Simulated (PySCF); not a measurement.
C$_{6}$H$_{8}$S

The calculation's input:

```
{"job": {"kind": "nmr", "xc": "PBE0", "basis": "pcSseg-1"}, "charge": 0, "multiplicity": 1}
C     -2.637539     0.367559    -0.556905
S     -1.628770    -1.135426    -0.426587
C     -0.064914    -0.471106    -0.031832
C      0.316249     0.806595     0.161591
C      1.729523     0.826073     0.458780
C      2.215437    -0.422645     0.449041
C      1.113953    -1.381062     0.132750
H     -2.236023     1.005426    -1.338496
H     -2.646620     0.881780     0.399264
H     -3.640073     0.043911    -0.817195
H     -0.294518     1.688443     0.110668
H      2.277744     1.730785     0.653508
H      3.227114    -0.733995     0.631109
H      1.309486    -1.947525    -0.779834
H      0.954537    -2.107244     0.932227
```

Launched as:

```sh
OMP_NUM_THREADS=1 python probes_run.py task.json out
```

Geometry: GFN2-xTB.

Level of theory: PBE0/pcSseg-1, SCF density, gas phase, non-relativistic (PySCF).

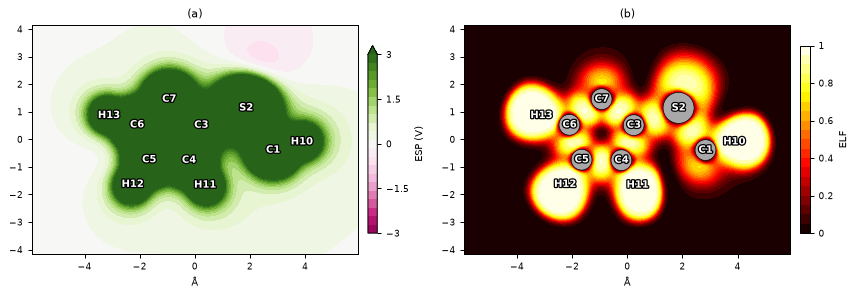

Figure 1. (a) electrostatic potential; (b) electron localisation function on the plane of atoms C3, C4 and C5. Grey discs cover the atomic cores in the ELF map.

**What does the map show?**

The section cuts through C, S and H sites.
C–C (1.34 Å): the ELF peaks at about 0.95 between the atoms (a short, multiple covalent bond).
C–S (1.74 Å): the ELF peaks at about 0.95 between the atoms; a shared electron pair.
C–H (1.07 Å): the ELF climbs to about 1 towards the hydrogen, as it does in any bond to H; a covalent bond by its length.
C–C (1.44 Å): the ELF peaks at about 0.95 between the atoms: localised, covalent bonding.
C–C (1.49 Å): the ELF peaks at about 0.95 between the atoms, as expected for a shared electron pair.
The ELF also peaks beside S2, away from the bonds: lone-pair regions.
In this plane, outside the dense part of the molecule, the potential is most negative (−0.5 V) near S2.

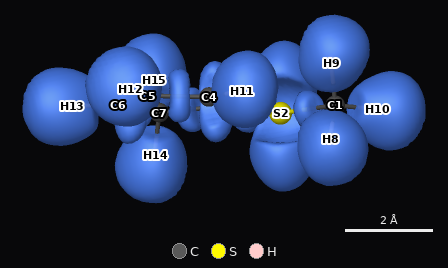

Figure 2. Isosurface of the electron localisation function at 0.8 (blue), seen from one side. Core shells and regions of very low density are left out.

**Describe the localisation domains.**

The surface consists of five regions between bonded C–C atoms (shared pairs), two regions between bonded C–S atoms (shared pairs), eight regions around hydrogen nuclei and one lobe on S, pointing away from the bonds (lone pairs, which may merge into one lobe).

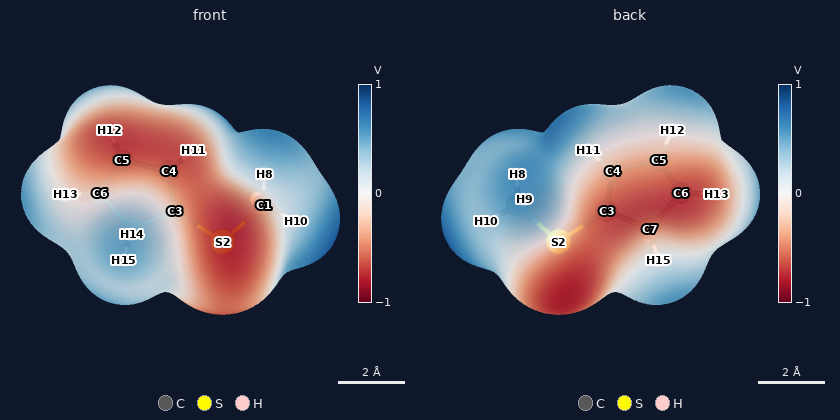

Figure 3. The molecular electrostatic potential painted on the density surface at 0.001 e/bohr³, seen from the front and from behind; red is negative and blue positive.

**Where is the surface potential most negative and most positive?**

The most negative region (about −0.8 V) lies over S2, the most positive (about +0.8 V) over H10.

**How polar is the molecule by this calculation?**

Its dipole moment is 0.89 D.

Timing: the PBE0/pcSseg-1 NMR shielding run behind this (15 atoms in its input) needed 23 s of wall time on one thread of Arm Neoverse V2, with a peak memory of 0.74 GiB. The host was shared, so the time is rough.
